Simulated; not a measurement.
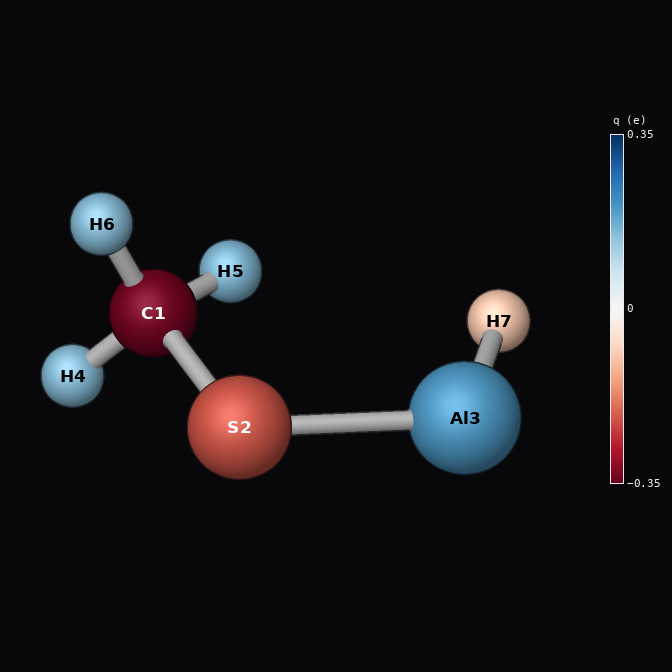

Atoms are coloured by their Mulliken charges. Charge 0, doublet. Computed geometry: PBE0-D4/def2-TZVP optimisation. No frequency run is at hand to confirm it as a minimum. Method: UKS PBE0-D4/def2-TZVP.

**Which atom carries the highest charge (most positive or least negative)?**

Al3 (0.20 e).

**And the lowest?**

C1 (−0.33 e).

List the Mulliken charges.

| atom | value (e) |
| --- | --- |
| C1 | −0.33 |
| S2 | −0.22 |
| Al3 | 0.20 |
| H4 | 0.15 |
| H5 | 0.15 |
| H6 | 0.15 |
| H7 | −0.09 |

Mulliken values depend strongly on the basis set and can even reverse the polarity of a bond.

The PBE0-D4/def2-TZVP relaxation behind this (7 atoms in its input) took 24 s of wall time on 2 threads of Arm Neoverse V2. The host was shared with other jobs. The program was a development build.
